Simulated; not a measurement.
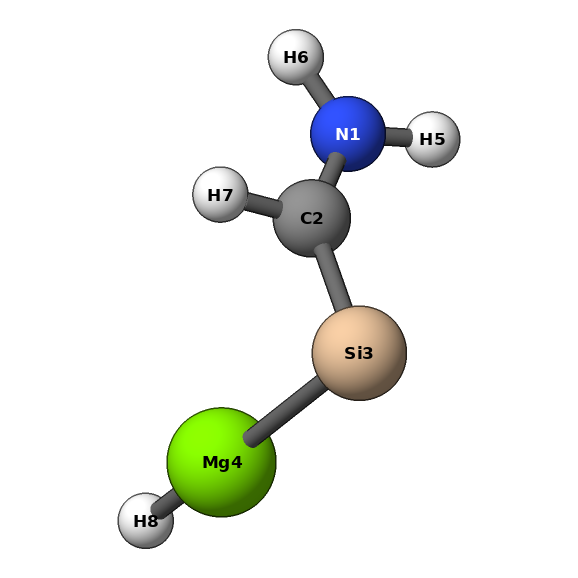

The questions are on Mulliken charges. The species has charge +1 and is a spin singlet. Computed geometry: PBE0-D4/def2-TZVP optimisation. No frequency run is at hand to confirm it as a minimum. Level of theory: RKS PBE0-D4/def2-TZVP.

Give the Mulliken charges atom by atom.

```json
{"atom": "N1", "value (e)": "−0.35"}
{"atom": "C2", "value (e)": "−0.15"}
{"atom": "Si3", "value (e)": "0.21"}
{"atom": "Mg4", "value (e)": "0.54"}
{"atom": "H5", "value (e)": "0.29"}
{"atom": "H6", "value (e)": "0.30"}
{"atom": "H7", "value (e)": "0.21"}
{"atom": "H8", "value (e)": "−0.06"}
```

Mulliken values depend strongly on the basis set and can even reverse the polarity of a bond.

Run time: the PBE0-D4/def2-TZVP run behind this (8 atoms in its input) took 43 s of wall time on 2 threads of Intel Xeon Platinum 8259CL. The host was shared with other jobs. The program was a development build.
